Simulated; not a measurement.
## The 1T-HfS2 monolayer under a gate

Aim: charge, voltage and capacitance of the 1T-HfS2 monolayer in a field-effect set-up.

Method: plane-wave DFT, PBE-D3(BJ), built-in PAW, in the first sound run; inputs show where later runs differ.

## (1) The structure

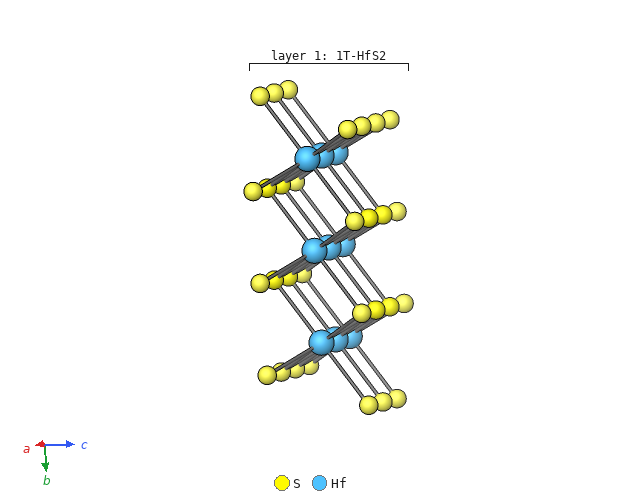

The starting structure, seen from the side, with the c axis across the page (sulfur yellow, hafnium blue). 2×2×1 cells are drawn. Some periodic images of atoms are drawn too.

The cell holds 3 atoms: 2 S and 1 Hf. Its edges and angles: a = 3.640 Å, b = 3.640 Å, c = 37.412 Å, α = 90.0°, β = 90.0°, γ = 120.0°. Vacuum lies along c.

## (2) Relaxation

The starting cell is a guess, so the in-plane lattice and the atoms are relaxed first, with the slab cut off from its images along the normal.

The input, input.yaml:

```yaml
crystal:
  lattice:
    - [3.64, 0.0, 0.0]
    - [-1.82, 3.1523324698, 0.0]
    - [0.0, 0.0, 37.4121591923]
  atoms:
    - { symbol: S, position: [0.6666666667, 0.3333333333, 0.4570706521] }
    - { symbol: Hf, position: [0.0, 0.0, 0.5] }
    - { symbol: S, position: [0.3333333333, 0.6666666667, 0.5429293479] }
  periodic: [true, true, false]
kpoints:
  mp_grid: { grid: [12, 12, 1] }
hamiltonian:
  xc: pbe
  dispersion: d3bj
scf:
  occupations: { method: fermi_dirac, width: 0.05 }
  convergence: { dr2_threshold: 1.0e-09 }
relax:
  f_tol: 0.004
  max_steps: 90
  cell: {}
output:
  write_potential: true
  write_density: true
  volumetric_format: npy
```

Launch:

```sh
$ dft run input.yaml --threads 4 --pin off --max-ram 8192MiB --backend cpu --events-out ev --progress --plain --runs-dir out
```

Numbers of over 12 decimals in the logs are rounded to 6 here.

Output:

```text
Warning: relax.cell: scf.convergence.dr2_threshold = 1e-9 eV is looser than the 1.71859545474e-10 eV advised for a relaxation that steers and ends on the stress (1e-10 eV for each atom of the cell: 3, times the square of relax.cell.stress_2d_tol = 0.05 N/m over 13.2 Å (the atoms' height at the walk's start and 5 Å past either face), 3.784e-2 GPa, over a crystal's default 0.05). What an SCF threshold leaves in a stress goes as its square root, and in the free energy as the threshold itself, and one threshold admits the most on a small cell: [figures from the program's tests cut] Set scf.convergence.dr2_threshold to 1.71859545474e-10 eV or tighter. [rest of the remark cut]
Engine: dft, aarch64-unknown-linux-gnu
Pseudopotentials: kind: paw
Pseudopotential: S, paw, valence charge 6, recommended cutoff 420 eV (normal), S.paw
Pseudopotential: Hf, paw, valence charge 26, recommended cutoff 420 eV (normal), Hf.paw
Functional definition: PBE
  parameter kappa = 0.804
  parameter beta = 0.066725
  exchange = pbe_x(kappa = kappa, mu = beta*pi^2/3)
  correlation = pbe_c(beta = beta)
Crystal: 3 atoms, lattice volume = 429.285 Å³
Basis set: ecut = 420 eV, 8285 PW (Γ), exchange–correlation on 50×50×512 points (8 copies of the dense FFT grid, shifted against one another)
Bands: 23, of which v1, the nominal top of the filled ones, is band 19 counted from 1 (18 counted from 0)
Symmetry: 12 space group operations
Space group: P-3m1 (ITA 164), of the structure as read, at distance tolerance 7.5e-5 Å
k-points: 19 of 144
Non-local potential: S, projectors of the file, l = 0: 2, l = 1: 2, l = 2: 2
Non-local potential: Hf, projectors of the file, l = 0: 3, l = 1: 2, l = 2: 2, l = 3: 3
PAW form: soft (Blöchl's): semilocal exchange-correlation on the pseudo side does not see the compensation charge
PAW one-centre angular grid: S, 110 points (default); XC on 64 Gauss nodes
PAW one-centre angular grid: Hf, 590 points (default); XC on 64 Gauss nodes
Initial density: superposition of atomic densities (neutral atoms: chi_scale 0, normalization atom), corrected by the library's trained network
Initial wavefunctions: pseudopotential atomic-orbital guess
Functional: x = pbe(κ = 0.804, μ = 0.219515), c = pbe(β = 0.066725)
SCF iter   1: F=—  HF=-17530.590210 eV  |F-HF|=—  |Δ(HF+E_count)|=         —  Δρ=6.09e-4  dr2=3.20e-3  ethr=1.77e-3  ⟨swp⟩=12.8  Hψ=3061  notcnv=0
preconditioner: auto → Resta (q_TF=auto, 1.821 Å⁻¹)  ε∞=1.7  [insulator: Δε(μ)=0.826 eV  Ē_g=11.504 eV  σ=0.050 eV  W_gap=1.00  n_scr=20 (ndim 8)  ℏωp=9.8 eV  f_vac=0.816  D(μ)=0.00/eV (n_scr^D=0)  ε∞_Penn≈1.7  vacuum switching on, ρ_ref=9.6e-3 e/Å³]
SCF iter   2: F=—  HF=-17530.592025 eV  |F-HF|=—  |Δ(HF+E_count)|=   1.81e-3  Δρ=4.07e-4  dr2=9.61e-4  ethr=8.43e-6  ⟨swp⟩=3.6  Hψ=1393  notcnv=0
SCF iter   3: F=—  HF=-17530.592331 eV  |F-HF|=—  |Δ(HF+E_count)|=   3.06e-4  Δρ=2.01e-4  dr2=3.98e-4  ethr=2.53e-6  ⟨swp⟩=3.5  Hψ=838  notcnv=0
SCF iter   4: F=—  HF=-17530.592561 eV  |F-HF|=—  |Δ(HF+E_count)|=   2.29e-4  Δρ=6.67e-5  dr2=1.58e-5  ethr=1.05e-6  ⟨swp⟩=2.9  Hψ=709  notcnv=0
SCF iter   5: F=—  HF=-17530.592757 eV  |F-HF|=—  |Δ(HF+E_count)|=   1.97e-4  Δρ=1.44e-5  dr2=8.39e-7  ethr=4.16e-8  ⟨swp⟩=3.5  Hψ=1025  notcnv=0
SCF iter   6: F=—  HF=-17530.592846 eV  |F-HF|=—  |Δ(HF+E_count)|=   8.85e-5  Δρ=3.81e-6  dr2=5.33e-8  ethr=2.21e-9  ⟨swp⟩=3.2  Hψ=924  notcnv=0
SCF iter   7: F=—  HF=-17530.592846 eV  |F-HF|=—  |Δ(HF+E_count)|=   1.24e-7  Δρ=8.89e-7  dr2=2.87e-9  ethr=1.40e-10  ⟨swp⟩=3.0  Hψ=1045  notcnv=0
SCF iter   8: F=—  HF=-17530.592846 eV  |F-HF|=—  |Δ(HF+E_count)|=   1.76e-8  Δρ=5.56e-7  dr2=1.07e-9  ethr=2.63e-12  ⟨swp⟩=12.1  Hψ=3868  notcnv=0
SCF iter   9: F=-17530.592846 eV  HF=-17530.592846 eV  |F-HF|=2.07e-10  |Δ(HF+E_count)|=   6.26e-9  Δρ=9.75e-8  dr2=3.34e-11  ethr=2.63e-12  ⟨swp⟩=9.7  Hψ=2913  notcnv=0
SCF 1 converged in 9 iterations: F = -17530.592846 eV  dr2 = 3.34e-11
  greatest PAW one-centre occupation: 0.999 electrons in one spin orbital (limit 2), on the Hf atom at site 1 (counted from 0), in its partial waves of l = 0
relax step   1: F+E_penalty+E_count = -17530.59284614 eV  Δ(F+E_penalty+E_count) = +0.000e0 eV  max|allowed force component| = 1.748e0 eV/Å  Δτ_max = 0.0000 Å  P = -3.972 N/m  Ω = 429.285 Å³  fix = [c, alpha, beta]  reactions: c +0.000 N/m  (9 SCF iters, accepted)
Crystal: 3 atoms, lattice volume = 426.269 Å³
Basis set: ecut = 420 eV, 8201 PW (Γ), exchange–correlation on 50×50×512 points (8 copies of the dense FFT grid, shifted against one another)
Initial density: handed on by an earlier stage of this run
Initial wavefunctions: those handed on with the density
iter 1 solved again at ethr=7.19e-4 eV; its pass at ethr=3.10e-3 eV (dr2=2.73e-1 eV) is discarded
SCF iter   1: F=—  HF=-17530.940028 eV  |F-HF|=—  |Δ(HF+E_count)|=         —  Δρ=4.58e-3  dr2=3.33e-1  ethr=7.19e-4  ⟨swp⟩=2.0  Hψ=3779  notcnv=0
eigensolver tolerance schedule calibrated: the retry pair's looser diagonalisation under-reported the residual by θ = 0.18 (0.29/decade); ethr = c·dr2/N_el runs at the constant in force after the calibration composes with the one it found (an armed cap, an earlier calibration), c = 1.2e-2
preconditioner: auto → Resta (q_TF=auto, 1.824 Å⁻¹)  ε∞=1.7  [insulator: Δε(μ)=1.233 eV  Ē_g=11.744 eV  σ=0.050 eV  W_gap=1.00  n_scr=20 (ndim 8)  ℏωp=9.9 eV  f_vac=0.827  D(μ)=0.00/eV (n_scr^D=0)  ε∞_Penn≈1.7  vacuum switching on, ρ_ref=1.0e-2 e/Å³]
SCF iter   2: F=—  HF=-17530.883734 eV  |F-HF|=—  |Δ(HF+E_count)|=   5.63e-2  Δρ=2.63e-3  dr2=8.11e-2  ethr=1.08e-4  ⟨swp⟩=5.3  Hψ=1437  notcnv=0
SCF iter   3: F=—  HF=-17530.865195 eV  |F-HF|=—  |Δ(HF+E_count)|=   1.85e-2  Δρ=9.43e-4  dr2=3.85e-3  ethr=2.62e-5  ⟨swp⟩=3.6  Hψ=1171  notcnv=0
SCF iter   4: F=—  HF=-17530.864427 eV  |F-HF|=—  |Δ(HF+E_count)|=   7.68e-4  Δρ=2.93e-4  dr2=2.99e-4  ethr=1.25e-6  ⟨swp⟩=3.8  Hψ=1150  notcnv=0
SCF iter   5: F=—  HF=-17530.864364 eV  |F-HF|=—  |Δ(HF+E_count)|=   6.26e-5  Δρ=9.56e-5  dr2=2.87e-5  ethr=9.66e-8  ⟨swp⟩=3.4  Hψ=1052  notcnv=0
SCF iter   6: F=—  HF=-17530.864443 eV  |F-HF|=—  |Δ(HF+E_count)|=   7.86e-5  Δρ=2.31e-5  dr2=1.80e-6  ethr=9.28e-9  ⟨swp⟩=3.2  Hψ=1073  notcnv=0
SCF iter   7: F=—  HF=-17530.864443 eV  |F-HF|=—  |Δ(HF+E_count)|=   7.77e-7  Δρ=3.05e-6  dr2=2.87e-8  ethr=5.82e-10  ⟨swp⟩=3.2  Hψ=963  notcnv=0
SCF iter   8: F=—  HF=-17530.864443 eV  |F-HF|=—  |Δ(HF+E_count)|=   4.06e-8  Δρ=7.78e-7  dr2=2.44e-9  ethr=9.28e-12  ⟨swp⟩=3.7  Hψ=1247  notcnv=0
SCF iter   9: F=-17530.864443 eV  HF=-17530.864443 eV  |F-HF|=1.31e-10  |Δ(HF+E_count)|=   1.05e-9  Δρ=8.76e-8  dr2=2.26e-11  ethr=1.00e-12  ⟨swp⟩=11.6  Hψ=3621  notcnv=0
SCF 2 converged in 9 iterations: F = -17530.864443 eV  dr2 = 2.26e-11
relax step   2: F+E_penalty+E_count = -17530.86444347 eV  Δ(F+E_penalty+E_count) = -2.716e-1 eV  max|allowed force component| = 4.929e-1 eV/Å  Δτ_max = 0.1950 Å  P = +0.926 N/m  Ω = 426.269 Å³  energy of the carried Pulay correction = +5.897e-5 eV  fix = [c, alpha, beta]  reactions: c +0.000 N/m  (9 SCF iters, accepted)
Crystal: 3 atoms, lattice volume = 426.021 Å³
Basis set: ecut = 420 eV, 8189 PW (Γ), exchange–correlation on 50×50×512 points (8 copies of the dense FFT grid, shifted against one another)
iter 1 solved again at ethr=4.51e-5 eV; its pass at ethr=3.10e-3 eV (dr2=1.71e-2 eV) is discarded
SCF iter   1: F=—  HF=-17530.887859 eV  |F-HF|=—  |Δ(HF+E_count)|=         —  Δρ=1.05e-3  dr2=1.74e-2  ethr=4.51e-5  ⟨swp⟩=2.6  Hψ=3078  notcnv=0
preconditioner: auto → Resta (q_TF=auto, 1.824 Å⁻¹)  ε∞=1.7  [insulator: Δε(μ)=1.263 eV  Ē_g=11.694 eV  σ=0.050 eV  W_gap=1.00  n_scr=20 (ndim 8)  ℏωp=9.9 eV  f_vac=0.822  D(μ)=0.00/eV (n_scr^D=0)  ε∞_Penn≈1.7  vacuum switching on, ρ_ref=9.9e-3 e/Å³]
SCF iter   2: F=—  HF=-17530.885139 eV  |F-HF|=—  |Δ(HF+E_count)|=   2.72e-3  Δρ=6.39e-4  dr2=5.27e-3  ethr=4.51e-5  ⟨swp⟩=3.0  Hψ=788  notcnv=0
SCF iter   3: F=—  HF=-17530.883985 eV  |F-HF|=—  |Δ(HF+E_count)|=   1.15e-3  Δρ=2.27e-4  dr2=2.41e-4  ethr=1.39e-5  ⟨swp⟩=3.1  Hψ=838  notcnv=0
SCF iter   4: F=—  HF=-17530.883937 eV  |F-HF|=—  |Δ(HF+E_count)|=   4.78e-5  Δρ=7.23e-5  dr2=2.06e-5  ethr=6.33e-7  ⟨swp⟩=3.3  Hψ=996  notcnv=0
SCF iter   5: F=—  HF=-17530.884034 eV  |F-HF|=—  |Δ(HF+E_count)|=   9.65e-5  Δρ=2.67e-5  dr2=2.06e-6  ethr=5.42e-8  ⟨swp⟩=2.9  Hψ=997  notcnv=0
SCF iter   6: F=—  HF=-17530.884130 eV  |F-HF|=—  |Δ(HF+E_count)|=   9.58e-5  Δρ=4.85e-6  dr2=8.27e-8  ethr=5.42e-9  ⟨swp⟩=3.4  Hψ=1073  notcnv=0
SCF iter   7: F=—  HF=-17530.884130 eV  |F-HF|=—  |Δ(HF+E_count)|=   2.41e-8  Δρ=1.05e-6  dr2=4.48e-9  ethr=2.18e-10  ⟨swp⟩=2.9  Hψ=936  notcnv=0
SCF iter   8: F=-17530.884130 eV  HF=-17530.884130 eV  |F-HF|=5.68e-10  |Δ(HF+E_count)|=   3.90e-9  Δρ=3.33e-7  dr2=5.34e-10  ethr=2.63e-12  ⟨swp⟩=12.7  Hψ=3931  notcnv=0
SCF 3 converged in 8 iterations: F = -17530.884130 eV  dr2 = 5.34e-10
relax step   3: F+E_penalty+E_count = -17530.88412969 eV  Δ(F+E_penalty+E_count) = -1.969e-2 eV  max|allowed force component| = 4.315e-2 eV/Å  Δτ_max = 0.0444 Å  P = -0.324 N/m  Ω = 426.021 Å³  energy of the carried Pulay correction = +6.384e-5 eV  fix = [c, alpha, beta]  reactions: c -0.000 N/m  (8 SCF iters, accepted)
[...]
relax step   4: F+E_penalty+E_count = -17530.88464467 eV  Δ(F+E_penalty+E_count) = -5.150e-4 eV  max|allowed force component| = 2.375e-3 eV/Å  Δτ_max = 0.0008 Å  P = -0.080 N/m  Ω = 424.687 Å³  energy of the carried Pulay correction = +9.006e-5 eV  fix = [c, alpha, beta]  reactions: c -0.000 N/m  (7 SCF iters, accepted)
[...]
relax step   5: F+E_penalty+E_count = -17530.88469779 eV  Δ(F+E_penalty+E_count) = -5.312e-5 eV  max|allowed force component| = 9.828e-4 eV/Å  Δτ_max = 0.0009 Å  P = -0.000 N/m  Ω = 424.058 Å³  energy of the carried Pulay correction = +1.024e-4 eV  fix = [c, alpha, beta]  reactions: c -0.000 N/m  (6 SCF iters, accepted)
Initial wavefunctions: pseudopotential atomic-orbital guess (no wavefunctions were taken with the density)
iter 1 solved again at ethr=5.11e-8 eV; its pass at ethr=3.10e-3 eV (dr2=1.94e-5 eV) is discarded
SCF iter   1: F=—  HF=-17530.884399 eV  |F-HF|=—  |Δ(HF+E_count)|=         —  Δρ=4.38e-6  dr2=1.39e-8  ethr=5.11e-8  ⟨swp⟩=6.7  Hψ=5639  notcnv=0
SCF iter   2: F=—  HF=-17530.884587 eV  |F-HF|=—  |Δ(HF+E_count)|=   1.88e-4  Δρ=2.85e-6  dr2=1.43e-8  ethr=3.66e-11  ⟨swp⟩=5.1  Hψ=1588  notcnv=0
SCF iter   3: F=—  HF=-17530.884587 eV  |F-HF|=—  |Δ(HF+E_count)|=   1.70e-9  Δρ=1.43e-6  dr2=2.18e-9  ethr=3.66e-11  ⟨swp⟩=2.3  Hψ=801  notcnv=0
SCF iter   4: F=—  HF=-17530.884587 eV  |F-HF|=—  |Δ(HF+E_count)|=   3.41e-9  Δρ=5.46e-7  dr2=1.70e-9  ethr=2.63e-12  ⟨swp⟩=18.2  Hψ=4262  notcnv=0
SCF iter   5: F=-17530.884587 eV  HF=-17530.884587 eV  |F-HF|=7.28e-11  |Δ(HF+E_count)|=  1.46e-11  Δρ=1.70e-7  dr2=2.56e-11  ethr=2.63e-12  ⟨swp⟩=7.7  Hψ=3026  notcnv=0
SCF 6 converged in 5 iterations: F = -17530.884587 eV  dr2 = 2.56e-11
relax step   6: F+E_penalty+E_count = -17530.88458685 eV  Δ(F+E_penalty+E_count) = +1.109e-4 eV  max|allowed force component| = 1.039e-3 eV/Å  Δτ_max = 0.0000 Å  P = +0.001 N/m  Ω = 424.058 Å³  fix = [c, alpha, beta]  reactions: c +0.000 N/m  stress off target by 1.24e-3 N/m on what of the cell is left free  SCF on the basis re-selected at this cell (its energy is not comparable with the rows above)  (5 SCF iters)
basis re-selected at this cell: Δ(F+E_penalty+E_count) = +1.109e-4 eV, ΔP = +0.001 N/m vs the last step (what re-selecting the basis moved, of the pressure what is left beyond the Pulay correction that the steps carried, after the strain that the cell walked since its last selection, with what the two solves' SCF thresholds leave and, on support functions, any second-order correction that the steps lacked; it is no m [...]
WARN: The output density's exchange-correlation potential varies sharply where the density is thin. Do not read a vacuum level from v_tot or v_xc, or from such a field of the output density. On a cell that repeats whose density bears no net charge and no dipole along the vacuum's axis use v_es (v_loc + v_h of the components); under efield.dipole_correction with no amplitude use v_es + v_field, which holds any externa [...]
SCF converged after 5 iterations
Free energy (F): -17530.884587 eV
Harris-Foulkes:  -17530.884587 eV  (|F-HF|=7.28e-11)
Internal energy: -17530.884586 eV  (E = F + TS)
E sigma→0 (E₀):  -17530.884587 eV
Entropy (-TS):   -0.000000 eV (-0.000 meV/atom)
Fermi energy:    -5.755710 eV
--- Per-component energies (eV) ---
  E_band       = -789.522914
  E_kinetic    = 634.100708
  E_local      = -101475.982357  (includes V_loc(G=0)·N_el)
  E_nonlocal   = -1186.862201
  E_hartree    = 50132.313322
  E_xc         = -493.947961
  E_vxc        = -440.554853  (∫ρ·V_xc dr)
  E_paw        = -8127.416212  (= ΣΔE_a)
  E_vpaw       = 1415.148945  (= ΣTr[D̂ρ^β])
  E_aug_tail   = 0.000002  (compensation charges beyond the density's cutoff)
  E_ewald      = 42987.595405
  E_disp       = -0.685292  (pairwise vdW)
  E_smearing   = -0.000000  (= −TS)
  E_closure    = 0.000000  (closes the sum)
  Σ components = -17530.884587   (vs F -17530.884587, Δ=0.00e0)
--- Forces (eV/Å), atoms counted from 1 ---
  atom   1  S      0.00000000     0.00000000    -0.00103939
  atom   2  Hf    -0.00000000     0.00000000     0.00000000
  atom   3  S      0.00000000    -0.00000000     0.00103939
  max |Σ_I F_I| component: 2.17e-19 eV/Å
--- 2D stress c σ (N/m, compression-positive) ---
        0.001241       0.000000       0.000000
        0.000000       0.001241      -0.000000
        0.000000      -0.000000       0.000000
  P = ½ c Tr σ = 0.0012 N/m
--- Band table (eV; the first three rows and the last of 19) ---
  k-point 0: bands = [... 15 lower, -8.9555, -7.2646, -6.3363, -6.3363, -4.2792, -4.2792, -3.5751, -1.0284]
  k-point 1: bands = [... 15 lower, -8.9131, -7.0920, -6.8523, -6.5393, -4.2556, -4.0247, -3.4172, -1.1009]
  k-point 2: bands = [... 15 lower, -8.8102, -7.8613, -6.9239, -6.8613, -4.4230, -3.5027, -3.0509, -1.4551]
  k-point 18: bands = [... 15 lower, -9.8013, -8.2388, -8.2388, -8.1573, -3.5145, -2.7231, -2.7231, -0.3979]
  the weakly bound empty levels are not read free of the cell's end (no_gap_told)
--- Relaxed structure (5 steps of the walk, 5 accepted, 1 SCFs on fresh bases) ---
  F+E_penalty+E_count = -17530.88458685 eV   max|allowed force component| = 1.039e-3 eV/Å   (the final SCF, on the basis selected at the relaxed cell)
  cell:  # Å, volume = 424.0585 Å³
    - [3.617772, 0.0, 0]
    - [-1.808886, 3.133082, 0]
    - [0, 0, 37.4121591923]
  atoms:
    - { symbol: S, position: [0.666667, 0.333333, 0.461094] }
    - { symbol: Hf, position: [0, 0, 0.5] }
    - { symbol: S, position: [0.333333, 0.666667, 0.538906] }
```

Wall time 21 s (4 threads of Arm Neoverse V1, shared host); peak memory 0.79 GiB.

The steps of the relaxation:

| step | energy less that of the first step (eV) | largest force component (eV/Å) | volume (Å³) |
| --- | --- | --- | --- |
| 1 | 0.0000 | 1.7485 | 429.29 |
| 2 | -0.2716 | 0.4929 | 426.27 |
| 3 | -0.2913 | 0.0432 | 426.02 |
| 4 | -0.2918 | 0.0024 | 424.69 |
| 5 | -0.2919 | 0.0010 | 424.06 |
| 6* | -0.2917 | 0.0010 | 424.06 |

Relaxation steps marked * repeat the geometry before them on a plane-wave basis chosen anew for their cell, so energy and pressure can jump there.

The run keeps the 12 symmetry operations that it works with, so distortions that break them were not tested.

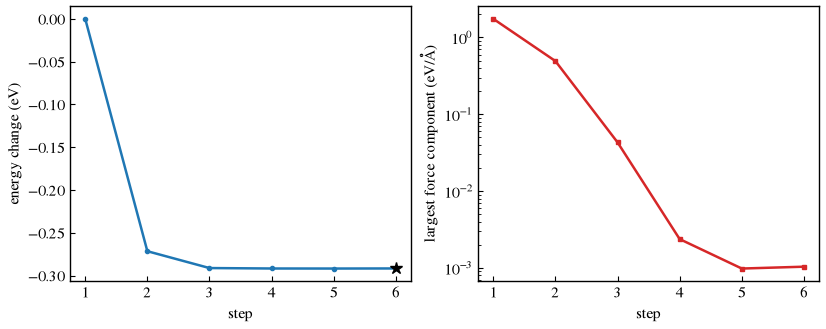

Energy and largest force along the relaxation. Stars mark steps on a basis chosen anew.

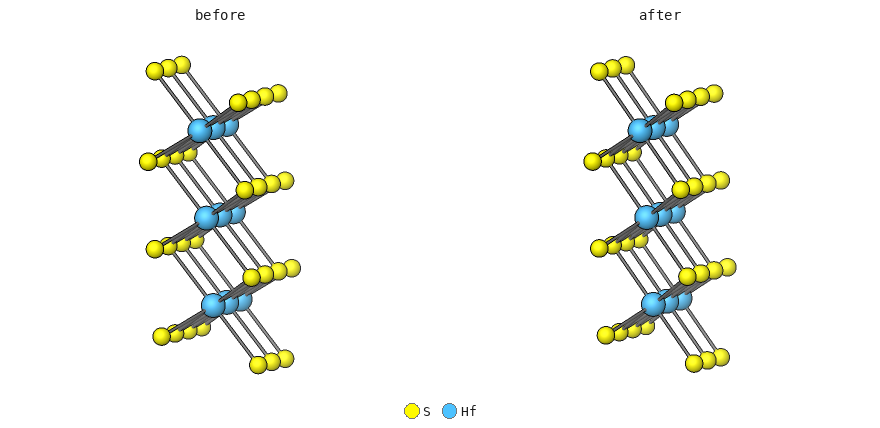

The structure before and after the relaxation, drawn at the same scale.

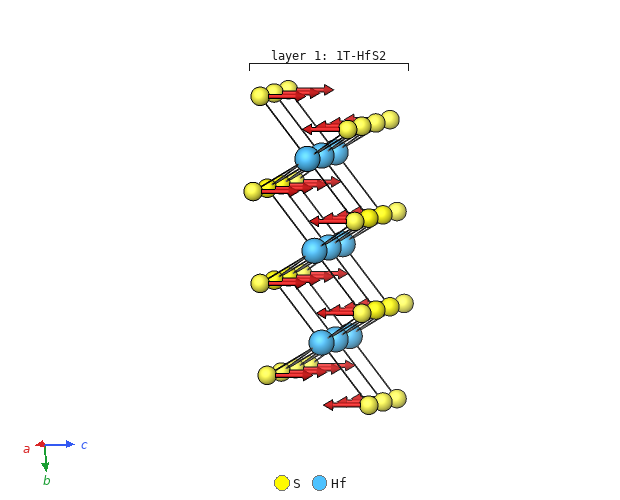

Displacements in the relaxation, exaggerated, measured against the changing cell; the longest in the cell stands for 0.15 Å. 2×2×1 cells are drawn. Some periodic images of atoms are drawn too.

| cell as run | before | after | change |
| --- | --- | --- | --- |
| a (Å) | 3.640 | 3.618 | -0.6 % |
| b (Å) | 3.640 | 3.618 | -0.6 % |

The atoms that moved most (Å, along periodic axes as changes of fractional coordinates times the final cell, across vacuum about the mean position):

| atom | dx | dy | dz | length |
| --- | --- | --- | --- | --- |
| S3 | 0.000 | 0.000 | -0.151 | 0.151 |
| S1 | 0.000 | 0.000 | 0.151 | 0.151 |

Final coordinates:

```xyz
3
Lattice="3.6178 0.0000 0.0000 -1.8089 3.1331 0.0000 0.0000 0.0000 37.4122" Properties=species:S:1:pos:R:3
S     1.8089    1.0444   17.2505
Hf    0.0000    0.0000   18.7061
S     0.0000    2.0887   20.1616
```

The lattice constant a goes from 3.640 to 3.618 Å.

(Continued in part 2 of 3.)

[Logs are printed without paths, hosts, clocks, repeated set-up lines and the standing remarks that a program may print on its own settings, such as how far it seeks lower states.]

[Hosts, paths, dates, database ids (printed as entryN), source tags and the programs' standing remarks are cut or masked in the printed files.]

[Maps of the electrostatic potential energy from the program leave out the sawtooth potential of an applied field or a dipole correction, so their vacuum need not be flat; planar profiles and work functions include it.]
